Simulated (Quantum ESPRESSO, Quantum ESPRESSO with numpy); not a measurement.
# Sr2SeO (invented, started as alpha-NaFeO2): band edges, effective masses and transport, part 5 of 6

Aim: where do the bands of Sr2SeO (invented, started as alpha-NaFeO2) have their extrema, how heavy are electrons and holes, and what Seebeck coefficient follows?

Quantum ESPRESSO 7.5; DFT PBEsol, scalar-relativistic, plane waves, GBRV ultrasoft pseudopotentials.

So far, gap on the ground-state mesh (eV): step 2 (a first look on a coarse mesh) 1.99; step 3 (relaxation) 1.81. The relaxed cell has a = 3.965, c = 19.930 Å (conventional setting).

## (7) Curvature at the band edges

The curvature is taken from levels at small steps around each extremum, in 13 directions and at two step lengths.

Contents of bands.in:

```
 &control
  verbosity = 'high'
    calculation='bands',
    prefix='x',
    outdir='./tmp',
    pseudo_dir='./pseudo',
 /
 &system
  nbnd = 26
    ibrav=0,
    nat=4,
    ntyp=3,
    ecutwfc=45.0,
    ecutrho=270.0,
    occupations='fixed',
 /
 &electrons
  diago_full_acc = .true.
  diago_thr_init = 1.0d-9
    conv_thr=1.0d-12,
    mixing_beta=0.7,
    electron_maxstep=100,
 /
ATOMIC_SPECIES
 O      15.9990  O.upf
 Se     78.9710  Se.upf
 Sr     87.6200  Sr.upf
CELL_PARAMETERS angstrom
     1.982431184    1.144557177    6.643391645
    -1.982431184    1.144557177    6.643391645
     0.000000000   -2.289114355    6.643391645
ATOMIC_POSITIONS crystal
 O      0.000000000   0.000000000   0.000000000
 Se     0.500000000   0.500000000   0.500000000
 Sr     0.263458745   0.263458745   0.263458745
 Sr     0.736541255   0.736541255   0.736541255
K_POINTS crystal
 159
   0.000000000 -0.500000000 -0.500000000 1
   0.012620549 -0.512620549 -0.500000000 1
   0.007286477 -0.492713523 -0.514572955 1
   0.042293145 -0.457706855 -0.457706855 1
   0.014076393 -0.503771758 -0.510304635 1
   0.003771758 -0.514076393 -0.489695365 1
   0.038829845 -0.479018306 -0.470094231 1
  -0.020981694 -0.538829845 -0.529905769 1
      [... 151 more points cut here ...]
```

Run with:

```
OMP_NUM_THREADS=1 mpirun -n 4 pw.x -nk 4 -in bands.in > bands.out
```

The program printed:

```text
[banner, memory and clock lines left out]
Program PWSCF v.7.5

     Atomic positions and unit cell read from directory:
     ./tmp/x.save/

     Message from routine setup:
     using ibrav=0 with symmetry is DISCOURAGED, use correct ibrav instead

     G-vector sticks info

     bravais-lattice index     =            0
     lattice parameter (alat)  =      13.2786  a.u.
     unit-cell volume          =     610.3421 (a.u.)^3
     number of atoms/cell      =            4
     number of atomic types    =            3
     number of electrons       =        32.00
     number of Kohn-Sham states=           26
     kinetic-energy cutoff     =      45.0000  Ry
     charge density cutoff     =     270.0000  Ry
     Exchange-correlation= SLA  PW   PSX  PSC
                           (   1   4  10   8   0   0   0)

     celldm(1)=  13.278563  celldm(2)=   0.000000  celldm(3)=   0.000000
     celldm(4)=   0.000000  celldm(5)=   0.000000  celldm(6)=   0.000000

     crystal axes: (cart. coord. in units of alat)
               a(1) = (   0.282128   0.162887   0.945448 )
               a(2) = (  -0.282128   0.162887   0.945448 )
               a(3) = (   0.000000  -0.325773   0.945448 )

     reciprocal axes: (cart. coord. in units 2 pi/alat)
               b(1) = (  1.772246  1.023207  0.352567 )
               b(2) = ( -1.772246  1.023207  0.352567 )
               b(3) = (  0.000000 -2.046414  0.352567 )

     PseudoPot. # 1 for O  read from file:
     ./pseudo/O.upf
     Pseudo is Ultrasoft + core correction, Zval =  6.0
     Using radial grid of  737 points,  5 beta functions with:
                l(1) =   0
                l(2) =   0
                l(3) =   1
                l(4) =   1
                l(5) =   2
     Q(r) pseudized with  8 coefficients,  rinner =    0.900   0.900   0.900
                                                       0.900   0.900

     PseudoPot. # 2 for Se read from file:
     ./pseudo/Se.upf
     Pseudo is Ultrasoft + core correction, Zval =  6.0
     Using radial grid of  877 points,  6 beta functions with:
                l(1) =   0
                l(2) =   0
                l(3) =   1
                l(4) =   1
                l(5) =   2
                l(6) =   2
     Q(r) pseudized with  8 coefficients,  rinner =    1.300   1.300   1.300
                                                       1.300   1.300

     PseudoPot. # 3 for Sr read from file:
     ./pseudo/Sr.upf
     Pseudo is Ultrasoft + core correction, Zval = 10.0
     Using radial grid of  883 points,  6 beta functions with:
                l(1) =   0
                l(2) =   0
                l(3) =   1
                l(4) =   1
                l(5) =   2
                l(6) =   2
     Q(r) pseudized with  6 coefficients,  rinner =    1.400   1.400   1.400
                                                       1.400   1.400

     atomic species   valence    mass     pseudopotential
     O                 6.00    15.99900     O ( 1.00)
     Se                6.00    78.97100     Se( 1.00)
     Sr               10.00    87.62000     Sr( 1.00)

     12 Sym. Ops., with inversion, found

   Cartesian axes

     site n.     atom                  positions (alat units)
         1        O      tau(   1) = (   0.0000000   0.0000000   0.0000000  )
         2        Se     tau(   2) = (   0.0000000  -0.0000000   1.4181720  )
         3        Sr     tau(   3) = (   0.0000000  -0.0000000   0.7472596  )
         4        Sr     tau(   4) = (   0.0000000  -0.0000000   2.0890843  )

   Crystallographic axes

     site n.     atom                  positions (cryst. coord.)
         1        O      tau(   1) = (  0.0000000  0.0000000  0.0000000  )
         2        Se     tau(   2) = (  0.5000000  0.5000000  0.5000000  )
         3        Sr     tau(   3) = (  0.2634587  0.2634587  0.2634587  )
         4        Sr     tau(   4) = (  0.7365413  0.7365413  0.7365413  )

     number of k points=   159
                       cart. coord. in units 2pi/alat
        k(    1) = (   0.8861232   0.5116035  -0.3525666), wk =   0.0125786
        k(    2) = (   0.9308567   0.5116035  -0.3525666), wk =   0.0125786
        k(    3) = (   0.8861232   0.5563369  -0.3525666), wk =   0.0125786
        k(    4) = (   0.8861232   0.5116035  -0.3078331), wk =   0.0125786
        k(    5) = (   0.9177545   0.5432348  -0.3525666), wk =   0.0125786
        k(    6) = (   0.9177545   0.4799721  -0.3525666), wk =   0.0125786
        [...]

                       cryst. coord.
        k(    1) = (   0.0000000  -0.5000000  -0.5000000), wk =   0.0125786
        k(    2) = (   0.0126205  -0.5126205  -0.5000000), wk =   0.0125786
        k(    3) = (   0.0072865  -0.4927135  -0.5145730), wk =   0.0125786
        k(    4) = (   0.0422931  -0.4577069  -0.4577069), wk =   0.0125786
        k(    5) = (   0.0140764  -0.5037718  -0.5103046), wk =   0.0125786
        k(    6) = (   0.0037718  -0.5140764  -0.4896954), wk =   0.0125786
        [...]

     Dense  grid:    45689 G-vectors     FFT dimensions: (  72,  72,  72)

     Smooth grid:    24773 G-vectors     FFT dimensions: (  60,  60,  60)

     Dynamical RAM for                 wfc:       1.23 MB

     Dynamical RAM for     wfc (w. buffer):       1.23 MB

     Dynamical RAM for           str. fact:       2.09 MB

     Dynamical RAM for           local pot:       0.00 MB

     Dynamical RAM for          nlocal pot:       3.18 MB

     Dynamical RAM for                qrad:       3.96 MB

     Dynamical RAM for          rho,v,vnew:      10.63 MB

     Dynamical RAM for           G-vectors:       2.80 MB

     Dynamical RAM for          h,s,v(r/c):       0.12 MB

     Dynamical RAM for          <psi|beta>:       0.03 MB

     Dynamical RAM for                 psi:       2.47 MB

     Dynamical RAM for                hpsi:       2.47 MB

     Dynamical RAM for                spsi:       2.47 MB

     Dynamical RAM for      wfcinit/wfcrot:       2.48 MB

     Dynamical RAM for           addusdens:      33.29 MB

     Check: negative core charge=   -0.000001

     The potential is recalculated from file :
     ./tmp/x.save/charge-density

     negative rho (up, down):  1.318E-01 0.000E+00
     Starting wfcs are   34 randomized atomic wfcs

     Band Structure Calculation
     Davidson diagonalization with overlap

     Computing kpt #:     1  of    40 on this pool

     Computing kpt #:     2  of    40 on this pool

     Computing kpt #:     3  of    40 on this pool

     Computing kpt #:     4  of    40 on this pool

     Computing kpt #:     5  of    40 on this pool

     Computing kpt #:     6  of    40 on this pool

     Computing kpt #:     7  of    40 on this pool

     Computing kpt #:     8  of    40 on this pool

     Computing kpt #:     9  of    40 on this pool

     Computing kpt #:    10  of    40 on this pool

     Computing kpt #:    11  of    40 on this pool

     Computing kpt #:    12  of    40 on this pool

     Computing kpt #:    13  of    40 on this pool

     Computing kpt #:    14  of    40 on this pool

     Computing kpt #:    15  of    40 on this pool

     Computing kpt #:    16  of    40 on this pool

[...]
Computing kpt #:    33  of    40 on this pool

     Computing kpt #:    34  of    40 on this pool

     Computing kpt #:    35  of    40 on this pool

     Computing kpt #:    36  of    40 on this pool

     Computing kpt #:    37  of    40 on this pool

     Computing kpt #:    38  of    40 on this pool

     Computing kpt #:    39  of    40 on this pool

     Computing kpt #:    40  of    40 on this pool

     ethr =  1.00E-09,  avg # of iterations = 35.6

     End of band structure calculation

          k = 0.8861 0.5116-0.3526 (  3108 PWs)   bands (ev):

   -26.1328 -26.1091  -9.4835  -8.5864  -8.2768  -8.2309  -8.1087  -8.0799
    -7.3703  -3.2882   4.3883   5.6040   5.6818   5.7935   6.4813   7.0603
     9.4312  12.7325  12.8141  13.4274  14.2251  14.2982  14.3608  14.8428
    15.9735  16.1749

          k = 0.9309 0.5116-0.3526 (  3115 PWs)   bands (ev):

   -26.1331 -26.1090  -9.4819  -8.5863  -8.2778  -8.2313  -8.1083  -8.0801
    -7.3682  -3.2896   4.3963   5.6047   5.6822   5.7931   6.4762   7.0554
     9.4431  12.6917  12.8354  13.4302  14.2169  14.2723  14.3823  14.8458
    15.9577  16.1528

          k = 0.8861 0.5563-0.3526 (  3115 PWs)   bands (ev):

   -26.1328 -26.1091  -9.4821  -8.5859  -8.2810  -8.2307  -8.1081  -8.0811
    -7.3674  -3.2887   4.3954   5.6047   5.6839   5.7933   6.4763   7.0444
     9.4493  12.7097  12.8207  13.4390  14.2065  14.3043  14.3732  14.8509
    15.9416  16.1632

          k = 0.8861 0.5116-0.3078 (  3118 PWs)   bands (ev):

   -26.1328 -26.1091  -9.4827  -8.5859  -8.2764  -8.2329  -8.1097  -8.0802
    -7.3686  -3.2884   4.3949   5.6055   5.6796   5.7932   6.4726   7.0585
     9.4435  12.6708  12.8467  13.4444  14.2007  14.2353  14.4313  14.8745
    15.9671  16.1575

     [... levels at further points cut ...]
          k = 0.0194-0.0194-0.0194 (  3071 PWs)   bands (ev):

   -26.1908 -26.1146  -9.4002  -8.1268  -8.1256  -8.0690  -8.0501  -8.0471
    -7.5656  -3.5976   4.4043   5.5099   5.5103   6.7892   7.6476   7.6570
     9.9327  11.8045  11.8210  11.8250  12.6334  13.2518  13.2603  13.7615
    14.4593  14.4787

     XML data file, pseudopotentials, collected wavefunctions
```

It took 99 s on 4 MPI ranks of Arm Neoverse V2, shared host; peak memory 0.11 GiB.

Numbers from this step:

* gap: 1.772 eV
* least direct gap at the extrema: 2.262 eV

Principal masses from central differences at 0.008 and 0.03 1/Å; none where several bands meet, where no mass tensor could be fitted or where the gap at the point is too small for a parabola; 0.04 and 0.08 1/Å away from Γ, extrapolated to zero step, since the plane-wave count jumps with k. Band extrema:

```csv
band,point,k1,k2,k3,valleys in the zone,degeneracy,E - E_VBM (eV),direct gap there (eV),m1 (m_e),m2 (m_e),m3 (m_e),DOS mass of one valley (m_e),conductivity mass (m_e),non-parabolicity (1/eV)
conduction,F,0,-0.5,0.5,3,1,1.772,2.371,0.284,0.366,1.36,0.521,0.43,-
conduction,Γ,0,0,0,1,1,2.262,2.262,0.25,0.335,0.335,0.304,0.301,-
valence,Γ,0,0,0,1,2,0,2.262,-,-,-,-,-,-
```

Cartesian directions of the cell. Directional masses, by row:

```
      band  point  branch from the edge  offset from the edge (eV)  m along 100 (m_e)  m along 010 (m_e)  m along 001 (m_e)  m along 110 (m_e)  m along 101 (m_e)  m along 011 (m_e)  m along 111 (m_e)
conduction      F                     1                          0              0.511              0.334              0.492              0.635              0.855              0.491               1.16
conduction      Γ                     1                          0              0.335              0.335               0.25              0.335              0.286              0.286              0.301
   valence      Γ                     1                          0               1.16               1.16               1.52               1.16               1.37               0.99               1.62
   valence      Γ                     2                          0              0.223              0.223               1.52              0.223              0.384              0.431              0.295
```

Band alignment, in eV, zero at the valence-band maximum:

```csv
,energy (eV)
conduction F,1.77
conduction Γ,2.26
valence Γ,0.00
valence Γ,0.00
```

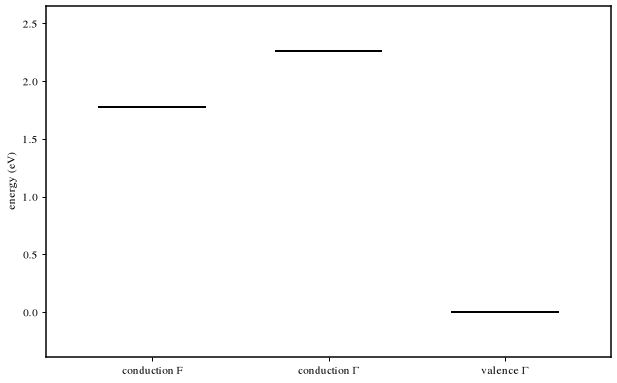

Band alignment.

The refined gap is 1.772 eV, 43 meV under the value on the ground-state mesh, which misses an extremum.

## (8) Transport from the interpolated bands

Boltzmann transport with one relaxation time: doping only moves the chemical potential, and τ drops out of the Seebeck and Hall coefficients.

This step: DFT PBEsol, scalar-relativistic, plane waves, GBRV ultrasoft pseudopotentials (Quantum ESPRESSO with numpy post-processing).

Numbers from this step:

```yaml
hole_density_of_states_mass_at_300_k: 1.58 m_e, all valleys
electron_density_of_states_mass_at_300_k: 1.1 m_e, all valleys; rough where light
gap_used: 1.772 eV
```

(Part 5 of 6 ends here.)

[Launcher and loader lines and one remark on files are left out of these logs.]

[Logs are printed without paths, hosts, clocks, repeated set-up lines and the standing remarks that a program may print on its own settings, such as how far it seeks lower states.]

[Hosts, paths, dates, database ids (printed as entryN), source tags and the programs' standing remarks are cut or masked in the printed files.]
